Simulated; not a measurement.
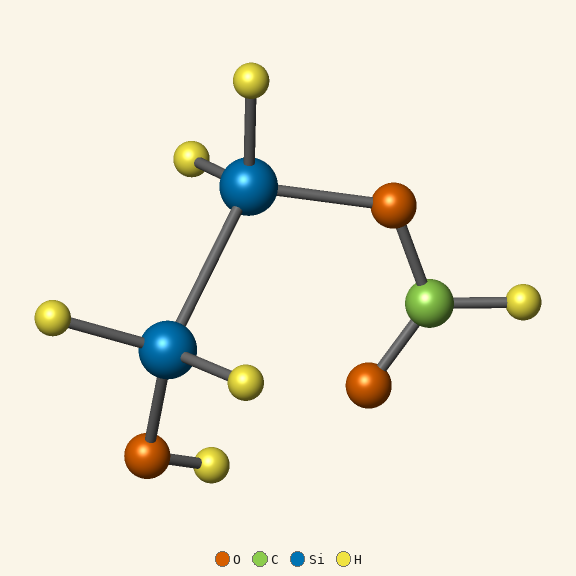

The picture comes from a calculation with the program.

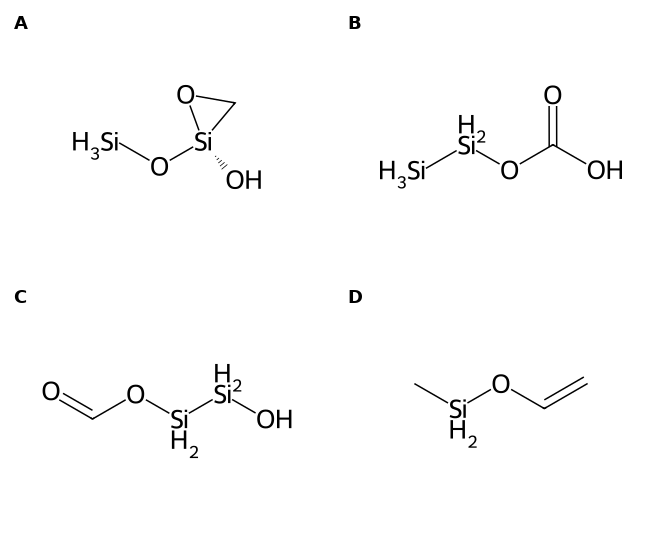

Question: The first picture shows one of the molecules drawn in the second. Which?

Answer: C, `O=CO[SiH2][SiH2]O`.

Run times: 4 timed runs behind this needed 20 to 49 s of wall time each, on 2 threads of AMD EPYC 7R13, plus one NVIDIA H100 GPU for 2 of the runs. Shared hosts and GPUs; development build.
